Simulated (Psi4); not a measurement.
Single-point calculation of MgCl2

System: MgCl2.
Method: B3LYP/6-31G*, RKS (Psi4 1.11).

A bond length was changed on purpose from its optimised value.

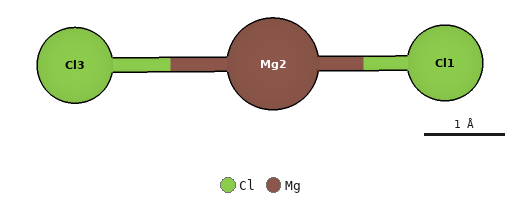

Figure 1. The structure as given in the input (ball-and-stick view, seen on its broad side; atoms are numbered from 1 in the order of the input). Sticks mark near contacts. Bond lengths as drawn: Cl–Mg 2.17 to 2.49 Å.

## Input file (cl2mg.py)
```python
import psi4

psi4.set_memory('1600 MB')
psi4.set_num_threads(1)
psi4.core.set_output_file('output.dat', False)

geom = psi4.geometry("""
0 1
Cl     0.533941     2.352539     0.540126
Mg     0.064641     0.288539     0.066226
Cl    -0.470100    -2.086400    -0.477600
symmetry c1
""")

psi4.set_options({
    'puream': True,
    'e_convergence': 1e-09,
    'd_convergence': 1e-08,
    'scf_type': 'pk',
    'dft_radial_points': 99,
    'dft_spherical_points': 590,
})

energy_value, wavefunction = psi4.energy('b3lyp/6-31G*', molecule=geom, return_wfn=True)
psi4.oeprop(wavefunction, 'MULLIKEN_CHARGES', 'WIBERG_LOWDIN_INDICES', 'MAYER_INDICES', title='B3LYP')
print(f'total energy {energy_value:.8f} hartree = {energy_value * 27.211386:.5f} eV')
```

Launch command:
```bash
python cl2mg.py
```

## What the program printed
```
=> Loading Basis Set <=

    Name: 6-31G*
    Role: ORBITAL
    Keyword: BASIS

         ---------------------------------------------------------
                                   SCF
                              RKS Reference
                        1 Threads,   1525 MiB Core
         ---------------------------------------------------------

  ==> Geometry <==

    Molecular point group: c1
    Full point group: Cs

    Geometry (in Angstrom), charge = 0, multiplicity = 1:

       Center              X                  Y                   Z               Mass
    ------------   -----------------  -----------------  -----------------  -----------------
         CL           0.609813997941     2.207521586534    -0.000000000000    34.968852682000
         MG           0.030462615073     0.117241300263    -0.000000000000    23.985041697000
         CL          -0.630708223421    -2.287937078028     0.000000000000    34.968852682000

  Running in c1 symmetry.

  Rotational constants: A = 157842.43630  B =      0.04428  C =      0.04428 [cm^-1]
  Rotational constants: A = 4731997195.50559  B =   1327.41356  C =   1327.41319 [MHz]
  Nuclear repulsion =  125.839964478318478

  Charge       = 0
  Multiplicity = 1
  Electrons    = 46
  Nalpha       = 23
  Nbeta        = 23

  ==> Algorithm <==

  SCF Algorithm Type is PK.
  DIIS enabled.
  MOM disabled.
  Fractional occupation disabled.
  Guess Type is SAD.
  Energy threshold   = 1.00e-09
  Density threshold  = 1.00e-08
  Integral threshold = 1.00e-12

  ==> Primary Basis <==

  Basis Set: 6-31G*
    Blend: 6-31G*
    Number of shells: 24
    Number of basis functions: 54
    Number of Cartesian functions: 57
    Spherical Harmonics?: true
    Max angular momentum: 2

  ==> DFT Potential <==

   => LibXC <=

    Version 7.1.2

   => Composite Functional: B3LYP <=

    B3LYP Hyb-GGA Exchange-Correlation Functional

    Deriv               =              1
    GGA                 =           TRUE
    Meta                =          FALSE

    Exchange Hybrid     =           TRUE
    MP2 Hybrid          =          FALSE

   => Exchange Functionals <=

    0.0800   Slater exchange
    0.7200         Becke 88

   => Exact (HF) Exchange <=

    0.2000               HF

   => Correlation Functionals <=

    0.1900   Vosko, Wilk & Nusair (VWN5_RPA)
    0.8100   Lee, Yang & Parr

   => LibXC Density Thresholds  <==

    XC_HYB_GGA_XC_B3LYP:  1.00E-15

   => Molecular Quadrature <=

    Radial Scheme          =       TREUTLER
    Pruning Scheme         =           NONE
    Nuclear Scheme         =       TREUTLER

    Blocking Scheme        =         OCTREE
    BS radius alpha        =              1
    Pruning alpha          =              1
    Radial Points          =             99
    Spherical Points       =            590
    Total Points           =         166377
    Total Blocks           =           1389
    Max Points             =            256
    Max Functions          =             49
    Weights Tolerance      =       1.00E-15

  ==> Integral Setup <==

  Using in-core PK algorithm.
   Calculation information:
      Number of atoms:                   3
      Number of AO shells:              24
      Number of primitives:             81
      Number of atomic orbitals:        57
      Number of basis functions:        54

      Integral cutoff                 1.00e-12
      Number of threads:                 1

  Performing in-core PK
  Using 2206710 doubles for integral storage.
  We computed 35507 shell quartets total.
  Whereas there are 45150 unique shell quartets.

  ==> DiskJK: Disk-Based J/K Matrices <==

    J tasked:                  Yes
    K tasked:                  Yes
    wK tasked:                  No
    Memory [MiB]:              959
    Schwarz Cutoff:          1E-12

  Cached 100.0% of DFT collocation blocks in 0.180 [GiB].

  Minimum eigenvalue in the overlap matrix is 2.7133634718E-02.
  Reciprocal condition number of the overlap matrix is 8.3989331355E-03.
    Using symmetric orthogonalization.

  ==> Pre-Iterations <==

  SCF Guess: Superposition of Atomic Densities via on-the-fly atomic UHF (no occupation information).

   -------------------------
    Irrep   Nso     Nmo
   -------------------------
     A         54      54
   -------------------------
    Total      54      54
   -------------------------

  ==> Iterations <==

                        Total Energy        Delta E     RMS |[F,P]|

   @RKS iter SAD: -1120.15134092915355   -1.12015e+03   0.00000e+00
   @RKS iter   1: -1120.49957492783392   -3.48234e-01   7.25184e-03 DIIS/ADIIS
   @RKS iter   2: -1120.40508949418495    9.44854e-02   1.01329e-02 DIIS/ADIIS
   @RKS iter   3: -1120.60658264439144   -2.01493e-01   1.01106e-03 DIIS/ADIIS
   @RKS iter   4: -1120.60855440799082   -1.97176e-03   2.32834e-04 DIIS/ADIIS
   @RKS iter   5: -1120.60863836794010   -8.39599e-05   8.99906e-05 DIIS
   @RKS iter   6: -1120.60865429582759   -1.59279e-05   1.43624e-05 DIIS
   @RKS iter   7: -1120.60865476916365   -4.73336e-07   8.63465e-07 DIIS
   @RKS iter   8: -1120.60865477094057   -1.77693e-09   1.19028e-07 DIIS
   @RKS iter   9: -1120.60865477096536   -2.47837e-11   3.88554e-08 DIIS
   @RKS iter  10: -1120.60865477096854   -3.18323e-12   2.56589e-09 DIIS
  Energy and wave function converged.

  ==> Post-Iterations <==

   Electrons on quadrature grid:
      Ntotal   =   45.9999996139 ; deviation = -3.861e-07

    Orbital Energies [Eh]
    ---------------------

    Doubly Occupied:

       1A   -101.511371     2A   -101.490371     3A    -46.915857
       4A     -9.444555     5A     -9.419726     6A     -7.203340
       7A     -7.199959     8A     -7.199959     9A     -7.179435
      10A     -7.175176    11A     -7.175176    12A     -3.202195
      13A     -1.947914    14A     -1.947914    15A     -1.942828
      16A     -0.800330    17A     -0.762239    18A     -0.376984
      19A     -0.331947    20A     -0.329404    21A     -0.329404
      22A     -0.294951    23A     -0.294951

    Virtual:

      24A     -0.097952    25A     -0.030397    26A     -0.030397
      27A      0.044568    28A      0.095540    29A      0.130342
      30A      0.130342    31A      0.226716    32A      0.243769
      33A      0.243769    34A      0.256667    35A      0.256668
      36A      0.315561    37A      0.466584    38A      0.471127
      39A      0.471127    40A      0.504312    41A      0.526180
      42A      0.526181    43A      0.634276    44A      0.673907
      45A      0.879997    46A      0.879998    47A      0.901527
      48A      0.901528    49A      0.908463    50A      0.908464
      51A      0.996146    52A      0.996147    53A      1.107174
      54A      1.231684

    Final Occupation by Irrep:
              A
    DOCC [    23 ]
    NA   [    23 ]
    NB   [    23 ]

  @RKS Final Energy: -1120.60865477096854

   => Energetics <=

    Nuclear Repulsion Energy =            125.8399644783184783
    One-Electron Energy =               -1802.0586801727704369
    Two-Electron Energy =                 614.4948790825288825
    DFT Exchange-Correlation Energy =     -58.8848181590453521
    Empirical Dispersion Energy =           0.0000000000000000
    VV10 Nonlocal Energy =                  0.0000000000000000
    Total Energy =                      -1120.6086547709685419

Computation Completed

Properties will be evaluated at   0.000000,   0.000000,   0.000000 [a0]

Properties computed using the SCF density matrix

 Multipole Moments:

 ------------------------------------------------------------------------------------
     Multipole            Electronic (a.u.)      Nuclear  (a.u.)        Total (a.u.)
 ------------------------------------------------------------------------------------

 L = 1.  Multiply by 2.5417464519 to convert [e a0] to [Debye]
 Dipole X            :          0.1146144            0.0195578            0.1341722
 Dipole Y            :          0.4289312            0.0752720            0.5042032
 Dipole Z            :          0.0000000           -0.0000000            0.0000000
 Magnitude           :                                                    0.5217500

 ------------------------------------------------------------------------------------

	total time  =          4 seconds =       0.07 minutes

Properties will be evaluated at   0.000000,   0.000000,   0.000000 [a0]

Properties computed using the B3LYP density matrix

  Mulliken Charges: (a.u.)
   Center  Symbol    Alpha    Beta     Spin     Total
       1    CL     8.61088  8.61088  0.00000 -0.22176
       2    MG     5.69045  5.69045  0.00000  0.61909
       3    CL     8.69867  8.69867  0.00000 -0.39733

   Total alpha = 23.00000, Total beta = 23.00000, Total charge =  0.00000

  Mayer Bond Indices:

  Irrep: 1 Size: 3 x 3

                 1                   2                   3

    1     0.00000000000000     1.20054344607713     0.01770095075463
    2     1.20054344607713     0.00000000000000     0.96102518182111
    3     0.01770095075463     0.96102518182111     0.00000000000000

  Atomic Valences:

 #  #
 Irrep: 1
      1:    1.218244396831764
      2:    2.161568627898245
      3:    0.978726132575746

  Wiberg Bond Indices using Orthogonal Lowdin Orbitals:

  Irrep: 1 Size: 3 x 3

                 1                   2                   3

    1     0.00000000000000     1.54601153532578     0.02267464360641
    2     1.54601153532578     0.00000000000000     1.21491218956552
    3     0.02267464360641     1.21491218956552     0.00000000000000

  Atomic Valences:

 #  #
 Irrep: 1
      1:    1.568686178932192
      2:    2.760923724891300
      3:    1.237586833171937
```

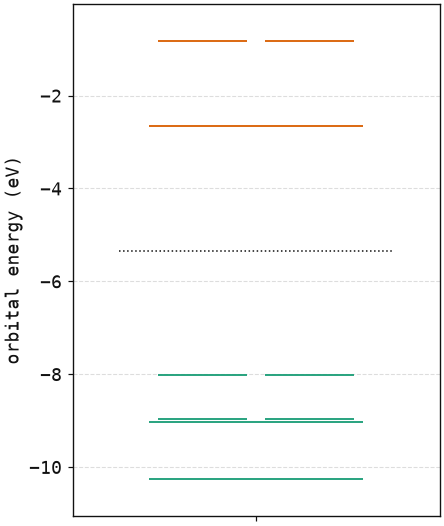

Figure 2. Orbital energies near the frontier; the dotted line parts filled from empty levels, and levels within 0.02 eV of each other stand side by side. Highest filled −8.03 eV, lowest empty −2.67 eV, 5.36 eV apart.

## Key numbers

| quantity | value |
| --- | --- |
| outcome | converged |
| total energy | −1120.608655 hartree |
| basis functions | 54 |
| HOMO | −8.03 eV |
| LUMO | −2.67 eV |
| dipole moment | 1.33 D |
| hardware | 1 thread of AMD EPYC (Zen 3), 24 GiB of memory available, shared host |
| wall time | 5.4 s |
| peak memory | 0.41 GiB |
